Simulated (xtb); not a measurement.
**Calculation of the molecule and its ions of Si$_{2}$NH$_{4}$SCl (part 1 of 2)**

System: Si$_{2}$NH$_{4}$SCl, SMILES N[Si]1(Cl)[SiH2]S1.
Method: GFN1-xTB (xtb 6.7.1 later snapshot).

The run did not end well. The geometry was optimised with GFN2-xTB.

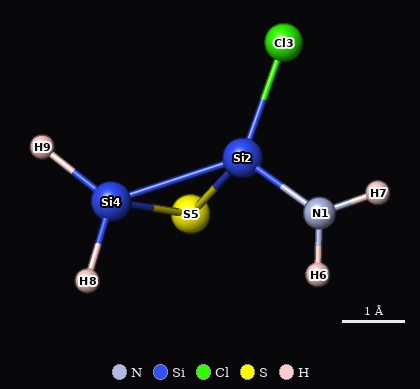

*The structure (ball-and-stick view, seen at a tilt; atoms are numbered from 1 in the order of the input).*

### The input (coord)
```
$coord
      1.539163031246      2.459875393687      1.886060055944  n
      0.786088273322     -0.520392780199      0.844915447581  si
      2.914127759524     -2.962580337360      2.840504029709  cl
     -1.260031585378     -1.271917962702     -2.840390646141  si
     -3.347479754423     -1.395411564946      0.739393140782  s
      0.365926566773      3.903531666594      1.489028597160  h
      2.347757942713      2.696393515445      3.595619691848  h
     -2.116776718500      0.796689636881     -4.436944659793  h
     -1.228794412538     -3.706187567400     -4.118185657091  h
$end
```

Machine: 1 thread of Arm Neoverse V2, 24 GiB of memory available, shared host.

Command:
```bash
xtb coord --acc 0.001 --vipea --gfn 2 > coord.out 2> xtb.err
```

### Log
```
* xtb version 6.7.1
   ID    Z sym.   atoms
    1    7 n      1
    2   14 si     2, 4
    3   17 cl     3
    4   16 s      5
    5    1 h      6-9

           -------------------------------------------------
          |                Calculation Setup                |
           -------------------------------------------------

          program call               : xtb coord --acc 0.001 --vipea --gfn 2
          coordinate file            : coord
          omp threads                :                     1

           -------------------------------------------------
          |                 G F N 1 - x T B                 |
           -------------------------------------------------

      * Hamiltonian:
        H0-scaling (s, p, d)           1.850000    2.250000    2.000000
        zeta-weighting                 0.000000
      * Dispersion:
        s8                             2.400000
        a1                             0.630000
        a2                             5.000000
        s9                             0.000000
      * Repulsion:
        kExp                           1.500000
        rExp                           1.000000
      * Coulomb:
        alpha                          2.000000
        third order                    atomic
        anisotropic                    false
      * Halogen bond correction:
        rad-scale                      1.300000
        damping                        0.440000

          ...................................................
          :                      SETUP                      :
          :.................................................:
          :  # basis functions                  52          :
          :  # atomic orbitals                  48          :
          :  # shells                           22          :
          :  # electrons                        30          :
          :  # halogen bonds                     2          :
          :  max. iterations                   250          :
          :  Hamiltonian                  GFN1-xTB          :
          :  restarted?                      false          :
          :  GBSA solvation                  false          :
          :  PC potential                    false          :
          :  electronic temp.          300.0000000     K    :
          :  accuracy                    0.0010000          :
          :  -> integral cutoff          0.5500000E+02      :
          :  -> integral neglect         0.1000000E-10      :
          :  -> SCF convergence          0.1000000E-08 Eh   :
          :  -> wf. convergence          0.2000000E-07 e    :
          :  Broyden damping             0.4000000          :
          :  net charge                          0          :
          :  unpaired electrons                  0          :
          ...................................................

 iter      E             dE          RMSdq      gap      omega  full diag
   1    -17.2540399 -0.172540E+02  0.673E+00    4.06       0.0  T
   2    -17.2713883 -0.173484E-01  0.395E+00    4.09       1.0  T
   3    -17.2665168  0.487154E-02  0.844E-01    4.12       1.0  T
   4    -17.2721791 -0.566226E-02  0.325E-01    4.10       1.0  T
   5    -17.2734266 -0.124752E-02  0.707E-02    4.10       1.0  T
   6    -17.2734341 -0.750947E-05  0.282E-02    4.11       1.2  T
   7    -17.2734405 -0.642720E-05  0.121E-02    4.11       2.8  T
   8    -17.2734409 -0.352039E-06  0.128E-03    4.11      25.9  T
   9    -17.2734409 -0.219619E-07  0.418E-04    4.11      79.7  T
  10    -17.2734409 -0.248484E-08  0.818E-05    4.11     407.6  T
  11    -17.2734409 -0.701448E-10  0.205E-05    4.11    1626.2  T
  12    -17.2734409 -0.450129E-11  0.299E-06    4.11   11140.5  T
  13    -17.2734409 -0.923706E-13  0.796E-07    4.11   41898.8  T
  14    -17.2734409 -0.355271E-14  0.500E-08    4.11  100000.0  T
  15    -17.2734409  0.248690E-13  0.212E-08    4.11  100000.0  T

   *** convergence criteria satisfied after 15 iterations ***

         #    Occupation            Energy/Eh            Energy/eV
      -------------------------------------------------------------
         1        2.0000           -0.9097448             -24.7554
       ...           ...                  ...                  ...
         9        2.0000           -0.4751677             -12.9300
        10        2.0000           -0.4647752             -12.6472
        11        2.0000           -0.4575964             -12.4518
        12        2.0000           -0.4342987             -11.8179
        13        2.0000           -0.4203177             -11.4374
        14        2.0000           -0.3996658             -10.8755
        15        2.0000           -0.3660148              -9.9598 (HOMO)
        16                         -0.2150225              -5.8511 (LUMO)
        17                         -0.2045000              -5.5647
        18                         -0.1758190              -4.7843
        19                         -0.1465362              -3.9875
        20                         -0.1241963              -3.3796
       ...                                ...                  ...
        48                          1.9614369              53.3734
      -------------------------------------------------------------
                  HL-Gap            0.1509923 Eh            4.1087 eV
             Fermi-level           -0.2905187 Eh           -7.9054 eV

 SCC (total)                   0 d,  0 h,  0 min,  0.021 sec
 SCC setup                      ...        0 min,  0.000 sec (  0.327%)
 Dispersion                     ...        0 min,  0.000 sec (  0.123%)
 classical contributions        ...        0 min,  0.000 sec (  0.037%)
 integral evaluation            ...        0 min,  0.002 sec ( 10.948%)
 iterations                     ...        0 min,  0.014 sec ( 69.846%)
 molecular gradient             ...        0 min,  0.004 sec ( 18.228%)
 printout                       ...        0 min,  0.000 sec (  0.433%)

         :::::::::::::::::::::::::::::::::::::::::::::::::::::
         ::                     SUMMARY                     ::
         :::::::::::::::::::::::::::::::::::::::::::::::::::::
         :: total energy             -17.162621375427 Eh    ::
         :: gradient norm              0.034731767285 Eh/a0 ::
         :: HOMO-LUMO gap              4.108708569537 eV    ::
         ::.................................................::
         :: SCC energy               -17.273440895565 Eh    ::
         :: -> electrostatic           0.025412785782 Eh    ::
         :: repulsion energy           0.115426373553 Eh    ::
         :: dispersion energy         -0.004606853415 Eh    ::
         :: halogen bond corr.         0.000000000000 Eh    ::
         :: add. restraining           0.000000000000 Eh    ::
         :: total charge               0.000000000000 e     ::
         :::::::::::::::::::::::::::::::::::::::::::::::::::::

           -------------------------------------------------
          |        vertical delta SCC IP calculation        |
           -------------------------------------------------

 iter      E             dE          RMSdq      gap      omega  full diag
   1    -16.7886520 -0.167887E+02  0.150E+00    4.11       0.0  T
   2    -16.8085329 -0.198809E-01  0.124E+00    4.25       1.0  T
   3    -16.8130942 -0.456135E-02  0.853E-01    4.10       1.0  T
   4    -16.8121225  0.971739E-03  0.514E-01    4.17       1.0  T
   5    -16.8130202 -0.897714E-03  0.168E-01    4.09       1.0  T
   6    -16.8134062 -0.386031E-03  0.897E-02    4.10       1.0  T
   7    -16.8134981 -0.918701E-04  0.170E-02    4.11       2.0  T
   8    -16.8135019 -0.376298E-05  0.403E-03    4.10       8.3  T
   9    -16.8135019 -0.690543E-07  0.150E-03    4.10      22.3  T
  10    -16.8135019 -0.213438E-07  0.828E-04    4.10      40.2  T
  11    -16.8135020 -0.475408E-08  0.259E-04    4.10     128.6  T
  12    -16.8135020 -0.972904E-09  0.355E-05    4.10     937.9  T
  13    -16.8135020 -0.125908E-10  0.777E-06    4.10    4288.2  T
  14    -16.8135020 -0.621725E-12  0.281E-06    4.10   11844.9  T
  15    -16.8135020 -0.117240E-12  0.228E-07    4.10  100000.0  T
  16    -16.8135020 -0.710543E-14  0.200E-08    4.10  100000.0  T
  17    -16.8135020  0.319744E-13  0.112E-08    4.10  100000.0  T
     SCC iter.                  ...        0 min,  0.005 sec
     gradient                   ...        0 min,  0.004 sec
------------------------------------------------------------------------
empirical IP shift (eV):    4.8455
delta SCC IP (eV):    7.6701
------------------------------------------------------------------------
           -------------------------------------------------
          |        vertical delta SCC EA calculation        |
           -------------------------------------------------

 iter      E             dE          RMSdq      gap      omega  full diag
   1    -17.3294204 -0.173294E+02  0.288E+00    0.14       0.0  T
   2    -17.3865269 -0.571064E-01  0.215E+00    0.32       1.0  T
   3    -17.3978650 -0.113381E-01  0.177E+00    0.37       1.0  T
   4    -17.4018226 -0.395765E-02  0.112E+00    0.45       1.0  T
   5    -17.4089110 -0.708838E-02  0.940E-01    0.64       1.0  T
   6    -17.4143249 -0.541394E-02  0.947E-01    0.71       1.0  T
   7    -17.4239965 -0.967153E-02  0.106E+00    0.81       1.0  T
   8    -17.3973548  0.266417E-01  0.355E+00    0.61       1.0  T
   9    -17.4104026 -0.130478E-01  0.845E-01    0.65       1.0  T
  10    -17.4313474 -0.209448E-01  0.114E+00    0.84       1.0  T
  11    -17.4924052 -0.610578E-01  0.182E+00    1.01       1.0  T
  12    -17.5071825 -0.147774E-01  0.194E+00    1.03       1.0  T
  13    -17.4954310  0.117515E-01  0.184E+00    1.01       1.0  T
  14    -17.4329744  0.624566E-01  0.118E+00    0.85       1.0  T
  15    -17.4128063  0.201681E-01  0.874E-01    0.68       1.0  T
  16    -17.4098514  0.295488E-02  0.850E-01    0.64       1.0  T
  17    -17.4050958  0.475556E-02  0.989E-01    0.54       1.0  T
  18    -17.4033964  0.169940E-02  0.121E+00    0.52       1.0  T
  19    -17.4033074  0.890710E-04  0.122E+00    0.51       1.0  T
  20    -17.4048017 -0.149428E-02  0.102E+00    0.54       1.0  T
  21    -17.4071088 -0.230713E-02  0.869E-01    0.58       1.0  T
  22    -17.4070892  0.196228E-04  0.861E-01    0.58       1.0  T
  23    -17.4075969 -0.507768E-03  0.844E-01    0.59       1.0  T
  24    -17.4122776 -0.468071E-02  0.839E-01    0.67       1.0  T
  25    -17.4174348 -0.515717E-02  0.917E-01    0.74       1.0  T
  26    -17.4173630  0.718459E-04  0.915E-01    0.74       1.0  T
  27    -17.4129305  0.443245E-02  0.847E-01    0.68       1.0  T
  28    -17.4086024  0.432813E-02  0.826E-01    0.61       1.0  T
  29    -17.4058002  0.280222E-02  0.924E-01    0.55       1.0  T
  30    -17.4051378  0.662343E-03  0.981E-01    0.54       1.0  T
  31    -17.4051210  0.168058E-04  0.983E-01    0.54       1.0  T
  32    -17.4057232 -0.602214E-03  0.929E-01    0.55       1.0  T
  33    -17.4069372 -0.121401E-02  0.861E-01    0.58       1.0  T
  34    -17.4087288 -0.179153E-02  0.822E-01    0.61       1.0  T
  35    -17.4127174 -0.398860E-02  0.840E-01    0.68       1.0  T
  36    -17.4066840  0.603339E-02  0.870E-01    0.57       1.0  T
  37    -17.4076314 -0.947451E-03  0.839E-01    0.59       1.0  T
  38    -17.4101830 -0.255157E-02  0.818E-01    0.64       1.0  T
  39    -17.4222479 -0.120648E-01  0.993E-01    0.78       1.0  T
  40    -17.4791213 -0.568735E-01  0.170E+00    0.99       1.0  T
  41    -19.3963662 -0.191724E+01  0.664E+00    0.56       1.0  T
  42   -247.4138081 -0.228017E+03  0.668E+01    0.25       1.0  T
  43   -230.2284559  0.171854E+02  0.151E+02    8.27       1.0  T
  44   -230.0310267  0.197429E+00  0.132E+02    5.74       1.0  T
  45   -240.8917628 -0.108607E+02  0.423E+01    0.97       1.0  T
  46   -229.7844169  0.111073E+02  0.320E+02   55.17       1.0  T
  47   -229.6061233  0.178294E+00  0.215E+03 2482.91       1.0  T
  48   -229.5946049  0.115184E-01  0.767E+0331607.11       1.0  T
  49   -229.5866690  0.793590E-02  0.212E+04********       1.0  T
  50   -229.5820661  0.460292E-02  0.487E+04********       1.0  T
  51   -229.5797018  0.236432E-02  0.957E+04********       1.0  T
  52   -229.5784671  0.123468E-02  0.165E+05********       1.0  T
  53   -229.5778016  0.665505E-03  0.252E+05********       1.0  T
  54   -229.5774328  0.368807E-03  0.349E+05********       1.0  T
  55   -229.5772282  0.204648E-03  0.438E+05********       1.0  T
  56   -229.5771214  0.106724E-03  0.505E+05********       1.0  T
  57   -229.5770793  0.421544E-04  0.538E+05********       1.0  T
```

Timing: the xtb run behind this (9 atoms in its input) lasted 0.3 s of wall time on one thread of Arm Neoverse V2. The machine was shared with other jobs, which can slow a run.
